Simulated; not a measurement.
## InP (F-43m):N_P (0), local modes and isotope shifts

Aim: the vibrational modes that N_P brings to InP (F-43m) at charge 0. Model: a cell of 64 host atoms with 1 P taken out and 1 N put in, relaxed beforehand.

Method: plane-wave PAW DFT, PBE; finite-displacement force constants among the atoms nearest to a defect, the others at rest; PAW set soft_1.

### 1. The structure

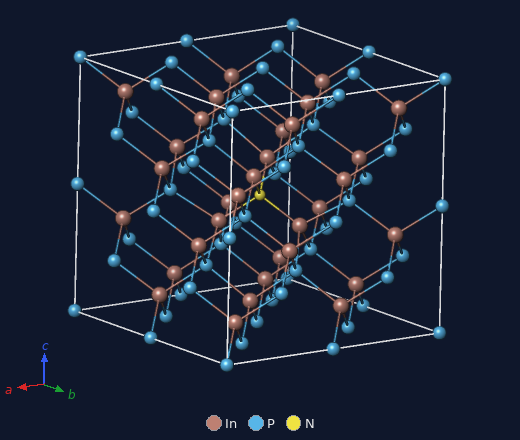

The starting structure, seen from a free direction (indium pink, phosphorus blue, nitrogen yellow). Bonds to atoms that aren't drawn are left out. Some periodic images of atoms are drawn too.

The cell holds 64 atoms: 32 In, 31 P and 1 N. Its edges and angles: a = 11.920 Å, b = 11.920 Å, c = 11.920 Å, α = 90.0°, β = 90.0°, γ = 90.0°. It derives from InP (space group F-43m). Nearest the centre at fractional (0.375, 0.375, 0.375): N8 at 0.00 Å, In12 at 2.29 Å, In34 at 2.29 Å, In19 at 2.29 Å, In57 at 2.29 Å, P5 at 4.13 Å, P7 at 4.13 Å, P15 at 4.13 Å.

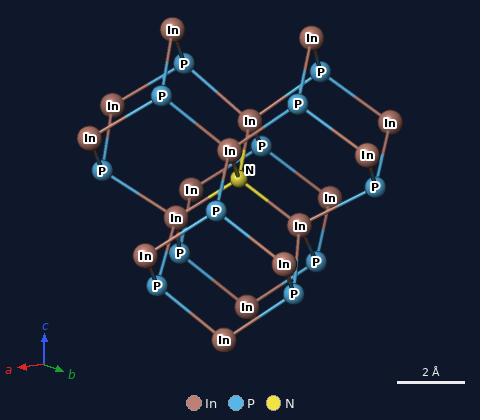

The atoms within 5 Å of the centre.

The cell's shortest repeat is 11.9 Å.

### 2. Vibrational modes, charge 0

Displacing only the atoms next to the defect is far cheaper than the whole cell and serves for modes that stay there; each atom costs up to six self-consistent solves.

The 5 atoms nearest to the defect's light atom are displaced in turn, the others stay at rest.

Input file phon.q0/input.yaml:

```yaml
crystal:
  lattice:
    - [11.92019542, 0.0, 0.0]
    - [0.0, 0.0, -11.92019542]
    - [0.0, 11.92019542, 0.0]
  atoms:
    - { symbol: In, position: [0.00015819107, 0.00032088597, 8.834682e-05] }
    - { symbol: In, position: [0.00086364451, 0.25034603515, 0.25010645424] }
    - { symbol: In, position: [0.25016666976, 0.00103701526, 0.2501004101] }
    - { symbol: In, position: [0.25019056001, 0.25033652688, 0.00080049762] }
    - { symbol: P, position: [0.12981229143, 0.12998438689, 0.37533035251] }
    - { symbol: P, position: [0.12982864196, 0.37555839544, 0.1297514665] }
    - { symbol: P, position: [0.37541098236, 0.12997562708, 0.12974989219] }
    - { symbol: "N", position: [0.37508745136, 0.37525458777, 0.3750183683] }
    - { symbol: In, position: [0.00227423885, 0.00242251325, 0.49945937137] }
    - { symbol: In, position: [0.00226696774, 0.25081600328, 0.74784229776] }
    - { symbol: In, position: [0.25064701968, 0.00243866198, 0.74784455798] }
    - { symbol: In, position: [0.26427318678, 0.2644257934, 0.48583844873] }
    - { symbol: P, position: [0.12550487604, 0.12567585496, 0.87482152725] }
    - { symbol: P, position: [0.12981891244, 0.37493559299, 0.62028696549] }
    - { symbol: P, position: [0.37477888006, 0.12998273626, 0.62029314426] }
    - { symbol: P, position: [0.37508753952, 0.37526212971, 0.87501480204] }
    - { symbol: In, position: [0.00227433431, 0.49967818381, 0.00219937508] }
    - { symbol: In, position: [0.00226516688, 0.7480778026, 0.25058202606] }
    - { symbol: In, position: [0.26426525249, 0.48608305822, 0.26420105236] }
    - { symbol: In, position: [0.25065479779, 0.74807335693, 0.00219342491] }
    - { symbol: P, position: [0.12981931795, 0.62053271308, 0.37471450925] }
    - { symbol: P, position: [0.12550396372, 0.87504531664, 0.12543027251] }
    - { symbol: P, position: [0.37477834503, 0.62052660453, 0.1297460821] }
    - { symbol: P, position: [0.37508819035, 0.87526154195, 0.37501613925] }
    - { symbol: In, position: [0.00087111693, 0.5001674877, 0.49993593968] }
    - { symbol: In, position: [0.00015340901, 0.75018786151, 0.74995170968] }
    - { symbol: In, position: [0.25016406746, 0.50017420561, 0.74923588016] }
    - { symbol: In, position: [0.25018780562, 0.74947385739, 0.49993771364] }
    - { symbol: P, position: [0.12549808399, 0.62483945891, 0.87522541072] }
    - { symbol: P, position: [0.1255120185, 0.87545356801, 0.62460913417] }
    - { symbol: P, position: [0.37540996142, 0.62052016244, 0.62029306879] }
    - { symbol: P, position: [0.3750877544, 0.87525553435, 0.87501725205] }
    - { symbol: In, position: [0.49953364173, 0.00242014029, 0.0021960141] }
    - { symbol: In, position: [0.48590904439, 0.26443724796, 0.26420337273] }
    - { symbol: In, position: [0.74790835878, 0.00243853805, 0.25058529467] }
    - { symbol: In, position: [0.74791715758, 0.25081179086, 0.0021918176] }
    - { symbol: P, position: [0.62036183951, 0.12998947692, 0.37471382827] }
    - { symbol: P, position: [0.6203623466, 0.37493693343, 0.12974289377] }
    - { symbol: P, position: [0.87488608272, 0.12566901905, 0.12543509872] }
    - { symbol: P, position: [0.87508415983, 0.37526282289, 0.37501704053] }
    - { symbol: In, position: [0.50000744806, 0.00103361042, 0.49993619722] }
    - { symbol: In, position: [0.50000338187, 0.25034366163, 0.74923916106] }
    - { symbol: In, position: [0.75001302157, 0.00032458117, 0.74994904363] }
    - { symbol: In, position: [0.74932048819, 0.25033585426, 0.49993944921] }
    - { symbol: P, position: [0.62467040312, 0.12566772833, 0.87522349342] }
    - { symbol: P, position: [0.62037146587, 0.37556500443, 0.62029642116] }
    - { symbol: P, position: [0.87530158154, 0.12565998614, 0.62460649996] }
    - { symbol: P, position: [0.87508963223, 0.37525440993, 0.87501824996] }
    - { symbol: In, position: [0.5000080614, 0.50016886211, 0.0007991965] }
    - { symbol: In, position: [0.50000212836, 0.7494775567, 0.25010348022] }
    - { symbol: In, position: [0.74930178546, 0.50017494663, 0.250098057] }
    - { symbol: In, position: [0.75003629235, 0.75018863626, 9.031263e-05] }
    - { symbol: P, position: [0.62035518691, 0.62052616144, 0.37533134222] }
    - { symbol: P, position: [0.62468387257, 0.87545551138, 0.12543798685] }
    - { symbol: P, position: [0.87530242931, 0.62483221894, 0.12543337881] }
    - { symbol: P, position: [0.87508969509, 0.87525632891, 0.37501681135] }
    - { symbol: In, position: [0.48591540786, 0.48606113436, 0.48584143905] }
    - { symbol: In, position: [0.499529506, 0.7480802872, 0.74784580094] }
    - { symbol: In, position: [0.74791108921, 0.49970287156, 0.74784849411] }
    - { symbol: In, position: [0.7479159307, 0.74807440778, 0.49945201568] }
    - { symbol: P, position: [0.62467724565, 0.62484812456, 0.87482303318] }
    - { symbol: P, position: [0.62467624367, 0.8750442444, 0.62460081281] }
    - { symbol: P, position: [0.8748853726, 0.62483961731, 0.62460396082] }
    - { symbol: P, position: [0.87508902306, 0.87526207051, 0.87501627433] }
  host:
    repeats: [2, 2, 2]
    atoms:
      - { symbol: In, position: [0.0, 0.0, 0.0] }
      - { symbol: In, position: [0.0, 0.5, 0.5] }
      # ... 6 more atoms of the perfect host
basis:
  ecutwfc: 420
  xc_grid: 2
hamiltonian:
  xc: pbe
  pseudopotentials: { kind: paw, paw: { folder: soft_1 } }
kpoints:
  mp_grid: { grid: [1, 1, 1] }
scf:
  occupations: { method: fermi_dirac, width: 0.01 }
  max_iter: 60
output: {}
checkpoint:
  read: "../q0.relax_smeared.run"
  write: "../phon.q0.run"
  compress: false
  write_wavefunctions: false
  write_every: 100000
phonons:
  supercell: [1, 1, 1]
  displaced_sites: [7, 11, 18, 33, 56]
```

On the command line:

```sh
dft run input.yaml --threads 4 --pin off --max-ram 7536MiB --backend cpu --events-out ev --progress --plain --runs-dir out
```

Numbers of over 12 decimals in the logs are rounded to 6 here.

Output:

```text
[... repeated set-up lines and file paths are left out, and long positions are rounded to six places ...]
Warning: at least one further symmetry operation maps every atom of the structure, as the run holds it, onto an atom to within 1.43e-5 (fractional), and is not used: to satisfy it, and what else the atoms miss by up to 2.00e-5, twice [...]
Engine: dft, aarch64-unknown-linux-gnu
Pseudopotentials: kind: paw
Pseudopotential: In, paw, valence charge 13, recommended cutoff 420 eV (normal), soft_1/In.paw
Pseudopotential: P, paw, valence charge 5, recommended cutoff 420 eV (normal), soft_1/P.paw
Pseudopotential: N, paw, valence charge 5, recommended cutoff 420 eV (normal), soft_1/N.paw
Functional definition: PBE
  parameter kappa = 0.804
  parameter beta = 0.066725
  exchange = pbe_x(kappa = kappa, mu = beta*pi^2/3)
  correlation = pbe_c(beta = beta)
Crystal: 64 atoms, lattice volume = 1693.753 Å³
Basis set: ecut = 420 eV, 33059 PW (Γ), exchange–correlation on 160×160×160 points (8 copies of the dense FFT grid, shifted against one another)
Bands: 352, of which v1, the nominal top of the filled ones, is band 288 counted from 1 (287 counted from 0)
Symmetry: 1 space group operations
k-points: 1
Non-local potential: In, projectors of the file, l = 0: 2, l = 1: 2, l = 2: 2, l = 3: 1
Non-local potential: P, projectors of the file, l = 0: 2, l = 1: 2, l = 2: 1
Non-local potential: N, projectors of the file, l = 0: 2, l = 1: 2, l = 2: 1
PAW form: soft (Blöchl's): semilocal exchange-correlation on the pseudo side does not see the compensation charge
PAW one-centre angular grid: In, 590 points (default); XC on 64 Gauss nodes
PAW one-centre angular grid: P, 110 points (default); XC on 64 Gauss nodes
PAW one-centre angular grid: N, 110 points (default); XC on 64 Gauss nodes
Initial density: read from a saved state, or passed on in memory by an earlier SCF of this step, an earlier step, the calling program or the single point that the run made first
Stability of the state it starts from, as read at its close in the unpolarized treatment: not read negative (Ritz values of 1 − χ₀K, real part plus size of imaginary part, from 1.2 to 2.0, by its mixing steps under no symmetry)
Initial wavefunctions: those read from a saved state, or passed on in memory by an earlier step or the calling program
Functional: x = pbe(κ = 0.804, μ = 0.219515), c = pbe(β = 0.066725)
iter 1 solved again at ethr=4.03e-12 eV; its pass at ethr=3.10e-3 eV (dr2=2.32e-8 eV) is discarded
SCF iter   1: F=—  HF=-202953.387792 eV  |F-HF|=—  |Δ(HF+E_count)|=         —  Δρ=9.36e-7  dr2=2.32e-8  ethr=4.03e-12  ⟨swp⟩=2.0  Hψ=978  notcnv=0
preconditioner: auto → Resta (q_TF=auto, 2.279 Å⁻¹)  ε∞=3.7  [insulator: Δε(μ)=0.151 eV  Ē_g=13.137 eV  σ=0.010 eV  W_gap=1.00  n_scr=340 (ndim 8)  ℏωp=21.7 eV  f_vac=0.027  D(μ)=0.36/eV (n_scr^D=0)  ε∞_Penn≈3.7]
SCF iter   2: F=—  HF=-202953.387792 eV  |F-HF|=—  |Δ(HF+E_count)|=   8.73e-9  Δρ=5.92e-7  dr2=6.94e-9  ethr=4.02e-12  ⟨swp⟩=2.0  Hψ=640  notcnv=0
SCF iter   3: F=—  HF=-202953.387792 eV  |F-HF|=—  |Δ(HF+E_count)|=   6.66e-9  Δρ=4.05e-7  dr2=3.98e-9  ethr=1.20e-12  ⟨swp⟩=2.0  Hψ=640  notcnv=0
SCF iter   4: F=—  HF=-202953.387792 eV  |F-HF|=—  |Δ(HF+E_count)|=   2.91e-9  Δρ=2.51e-7  dr2=2.37e-9  ethr=1.00e-12  ⟨swp⟩=2.0  Hψ=641  notcnv=0
SCF iter   5: F=-202953.387792 eV  HF=-202953.387792 eV  |F-HF|=2.91e-11  |Δ(HF+E_count)|=  2.91e-11  Δρ=3.20e-8  dr2=2.90e-11  ethr=1.00e-12  ⟨swp⟩=5.0  Hψ=1418  notcnv=0
SCF 1 converged in 5 iterations: F = -202953.387792 eV  dr2 = 2.90e-11
[...]
SCF 2 converged in 9 iterations: F = -202953.387768 eV  dr2 = 4.41e-12
[...]
SCF 3 converged in 7 iterations: F = -202953.387771 eV  dr2 = 1.08e-12
[...]
SCF 4 converged in 9 iterations: F = -202953.387770 eV  dr2 = 3.30e-12
[...]
SCF 5 converged in 7 iterations: F = -202953.387769 eV  dr2 = 1.25e-12
[...]
SCF 6 converged in 9 iterations: F = -202953.387770 eV  dr2 = 3.24e-12
[...]
SCF 7 converged in 7 iterations: F = -202953.387769 eV  dr2 = 1.07e-12
[...]
SCF 8 converged in 9 iterations: F = -202953.387769 eV  dr2 = 4.41e-12
[...]
SCF 9 converged in 7 iterations: F = -202953.387770 eV  dr2 = 9.63e-13
[...]
SCF 10 converged in 9 iterations: F = -202953.387769 eV  dr2 = 4.37e-12
[...]
SCF 11 converged in 7 iterations: F = -202953.387770 eV  dr2 = 9.67e-13
[...]
SCF 12 converged in 9 iterations: F = -202953.387769 eV  dr2 = 4.52e-12
[...]
SCF 13 converged in 7 iterations: F = -202953.387770 eV  dr2 = 1.11e-12
[...]
SCF 14 converged in 9 iterations: F = -202953.387768 eV  dr2 = 9.69e-13
[...]
SCF 27 converged in 7 iterations: F = -202953.387769 eV  dr2 = 1.31e-12
[...]
SCF 28 converged in 9 iterations: F = -202953.387771 eV  dr2 = 3.31e-12
[...]
SCF 29 converged in 7 iterations: F = -202953.387768 eV  dr2 = 1.23e-12
[...]
SCF 30 converged in 9 iterations: F = -202953.387767 eV  dr2 = 4.59e-12
[...]
SCF 31 converged in 7 iterations: F = -202953.387772 eV  dr2 = 9.09e-13
SCF converged after 5 iterations
Free energy (F): -202953.387792 eV
Harris-Foulkes:  -202953.387792 eV  (|F-HF|=2.91e-11)
Internal energy: -202953.387486 eV  (E = F + TS)
E sigma→0 (E₀):  -202953.387639 eV
Entropy (-TS):   -0.000306 eV (-0.005 meV/atom)
Fermi energy:    6.450076 eV
--- Per-component energies (eV) ---
  E_band       = -1972.656046
  E_kinetic    = 9213.693854
  E_local      = -43945.667741  (includes V_loc(G=0)·N_el)
  E_nonlocal   = 11507.231807
  E_hartree    = 17604.270338
  E_xc         = -6852.757532
  E_vxc        = -4775.942412  (∫ρ·V_xc dr)
  E_paw        = -152165.195217  (= ΣΔE_a)
  E_vpaw       = -9180.517512  (= ΣTr[D̂ρ^β])
  E_aug_tail   = 0.005386  (compensation charges beyond the density's cutoff)
  E_ewald      = -38314.968381
  E_smearing   = -0.000306  (= −TS)
  E_closure    = 0.000000  (closes the sum)
  Σ components = -202953.387792   (vs F -202953.387792, Δ=0.00e0)
--- Forces (eV/Å), atoms counted from 1 ---
  atom   1  In     0.00032720     0.00022365    -0.00042388
  atom   2  In     0.00061910     0.00016648    -0.00007018
  [... 2 atoms left out ...]
  atom   5  P     -0.00021663     0.00012456     0.00042736
  atom   6  P     -0.00053844    -0.00040209    -0.00024581
  atom   7  P      0.00004209    -0.00033051     0.00022552
  atom   8  N      0.00006469     0.00013114     0.00006033
  [... 3 atoms left out ...]
  atom  12  In    -0.00068412     0.00031651     0.00018282
  [... 2 atoms left out ...]
  atom  15  P      0.00001962     0.00025710     0.00043799
  [... 3 atoms left out ...]
  atom  19  In    -0.00032100    -0.00036322    -0.00026610
  [... 14 atoms left out ...]
  atom  34  In     0.00052950    -0.00082409     0.00060697
  [... 2 atoms left out ...]
  atom  37  P      0.00033557    -0.00009489     0.00045959
  [... 19 atoms left out ...]
  atom  57  In     0.00035696     0.00053883    -0.00094155
  [... 7 atoms left out ...]
  max |Σ_I F_I| component: 7.12e-7 eV/Å
--- Band table (eV) ---
  k-point 0: bands = ["-8.5922", "-7.9262", "-7.9262", "-7.9056", [... 344 left out ...] "11.1926", "11.2251", "11.3274", "11.3274"]
--- Phonons: 30 displaced members + reference (amplitude 0.0025 Å, Σ member SCF iterations 237) ---
  symmetry images taken by strict's conditions (phonons.symmetry_images: auto; settled by no image being taken that strict refuses)
  force constants formed among 5 of 64 sites (N 7, In 11, In 18, In 33, In 56); the other 59 at rest. The modes move the named sites alone.
  the frequencies, the zero-point energy and the sums are of the block with the acoustic sum rule laid on its rows. Row sums over every site: 7.8e-5 eV/Å² at the most
  transpose residual: 9.1e-6 eV/Å²
  largest component of a force at the reference: 9.4e-4 eV/Å on a named site, 1.4e-3 eV/Å on a site at rest
  frequencies among the named sites at Γ of the cell (cm⁻¹): 97.53 97.53 97.53 123.28 123.29 123.30 133.58 133.59 133.59 136.14 136.14 161.46 395.29 395.31 395.33
  unstable modes among the named sites: 0
  frequencies as built, with no sum rule (cm⁻¹): 97.53 97.53 97.53 123.28 123.29 123.30 133.58 133.59 133.59 136.14 136.14 161.46 395.29 395.31 395.33
  zero-point energy: 0.166319 eV/cell   skipped modes (ω ≤ 0): 0
  not written: the harmonic force-constant file, the file of eigenvectors (these modes' are written with the force constants), the density of states and the dispersion, which are of every site
```

It took 7.6 min on 4 threads of Arm Neoverse V1, shared host; peak memory 2 GiB.

Frequencies (cm⁻¹): 98, 98, 98, 123, 123, 123, 134, 134, 134, 136, 136, 161, 395, 395, 395.

The highest modes, neighbours within 0.3 cm⁻¹ together, with the atoms that hold the largest share of the mass-weighted motion:

```csv
mode (cm⁻¹),modes,mostly on,share
395,3,N8,0.97
161,1,4 In atoms,1.00
136,2,4 In atoms,1.00
134,3,4 In atoms,1.00
123,3,4 In atoms,1.00
```

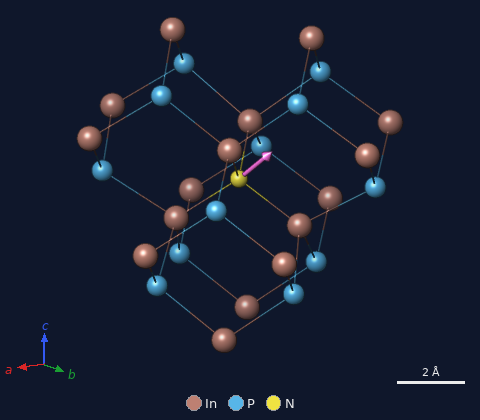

Displacements in the mode at 395 cm⁻¹; arrows are exaggerated.

The same force constants with one atom's mass changed (harmonic; one of equivalent atoms and modes; a selection: the three modes with most weight on each atom were tried, and rows pass where the shift fits the atom's share).

```csv
atom,mass (u),new mass (u),mode (cm⁻¹),with the new mass (cm⁻¹),old over new
N8,14.007,15.000,395,382,1.034
N8,14.007,15.000,395,382,1.033
```

### 3. What came out

```
atoms displaced      : 5
highest modes        : 395 (3 modes), 161, 136 (2 modes), 134 (3 modes) cm⁻¹
highest mode lies on : N8, share 0.97
```

What this shows: The highest mode among the displaced atoms lies at 395 cm⁻¹, with a share of 0.97 on N8. More than 3 % above the host's highest zone-centre mode (320 cm⁻¹, from a linear-response run of the host's unit cell, which may be at another functional or a lower cutoff, so it is good to some per cent) lie 395 cm⁻¹ (3 modes, N8). A mode above the host's spectrum can't spread into the crystal, and holding atoms can only lower the highest mode, so that one is local unless the host has higher modes off the zone centre. In the relaxed cell the nearest neighbours of N8 are In34 at 2.29 Å, In57 at 2.29 Å and In12 at 2.29 Å. Limits: harmonic modes at zero temperature, the far atoms held, one cell of 64 atoms sampled at the zone centre, and PBE's own bond lengths, which move frequencies by a few per cent.

[Logs are printed without paths, hosts, clocks, repeated set-up lines and the standing remarks that a program may print on its own settings, such as how far it seeks lower states.]

[Hosts, paths, dates, database ids (printed as entryN), source tags and the programs' standing remarks are cut or masked in the printed files.]

[For some hosts the program warned that the k-mesh of the response run may be too coarse for force constants and the static dielectric constant; such warnings are not shown here.]
